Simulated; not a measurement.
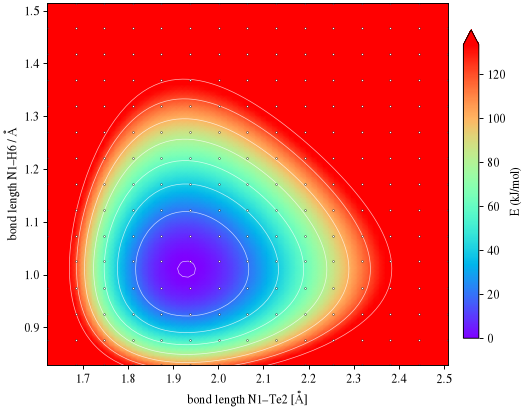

CH2NOTe, SMILES N[Te][C+]=O, charge +1. The first coordinate is: bond length N1–Te2; the second: bond length N1–H6. Nothing is relaxed (all other coordinates rigid). The scan uses a 15 × 15 grid. Energies: kJ/mol, counted from the lowest grid point. The reference is spin-restricted, which grows unreliable where a bond is stretched far. Computed with RKS B3LYP-D4/def2-TZVP.

The picture shows a smooth colour map with a few white contour lines, dots at the grid points, one colour for all values above the top of the scale. Between grid points the surface is interpolated.

Question: Where is the minimum, and how stiff is the well along each coordinate?

Answer: The interpolated minimum is at bond length N1–Te2 ≈ 1.929 Å, bond length N1–H6 ≈ 1.010 Å. The curvatures there are about 28 eV/Å² and 45 eV/Å², with a cross term of about 0 eV/Å². Round the minimum the two coordinates are nearly uncoupled. (1 eV is 96.5 kJ/mol.)

Cost: the run behind this (6 atoms in its input) took 39 min of wall time on one thread of Arm Neoverse N1. Launch command: `dft run input.yaml --threads 1 --pin off --max-ram 2560MiB --backend cpu --events-out ev --progress --plain --runs-dir out`. The host was shared with other jobs. The program was a development build.
